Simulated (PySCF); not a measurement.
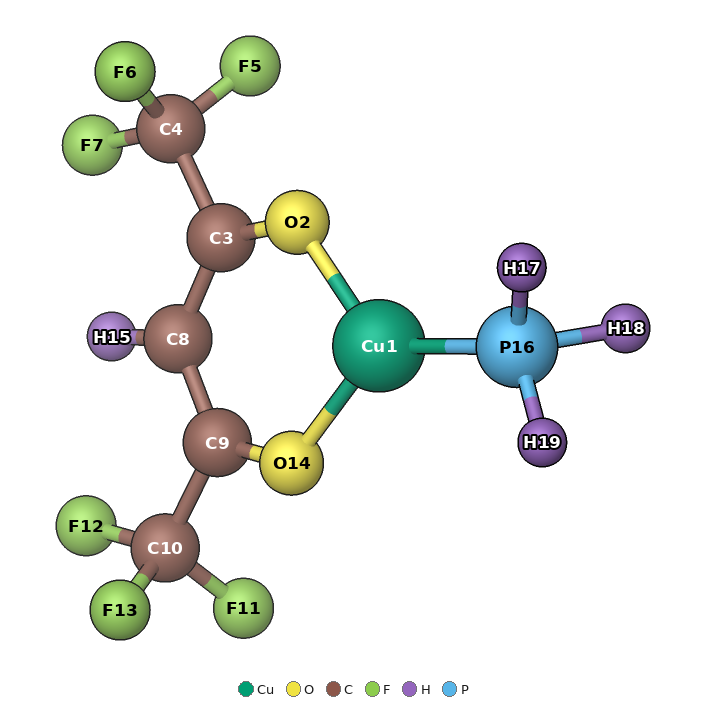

Charge 0, singlet. The computed structure is the end point of a PBE0-D3(BJ)/def2-SVP optimisation. No frequency run is at hand to confirm it as a minimum. Properties computed with delta-SCF UKS SCAN, pcX-2 on the ionised atom (unc-x2c-TZVPall on a metal), pcseg-1 elsewhere, spin-free X2C (PySCF 2.14.0).

Give the core-electron binding energies (to vacuum; p and d levels without spin–orbit splitting) of Cu1 2p, O2 1s, C3 1s, C4 1s, F5 1s, C8 1s, P16 1s, P16 2p.

```csv
atom,level,binding energy (eV)
Cu1,2p,945.1
O2,1s,537.8
C3,1s,292.9
C4,1s,297.9
F5,1s,693.8
C8,1s,290.3
P16,1s,2151.9
P16,2p,138.5
```

The PySCF run behind this (19 atoms in its input) took 87 s (wall time) on 2 threads of AMD EPYC 9R45, with a peak memory of 1.7 GiB. The host was shared, so the time is rough.
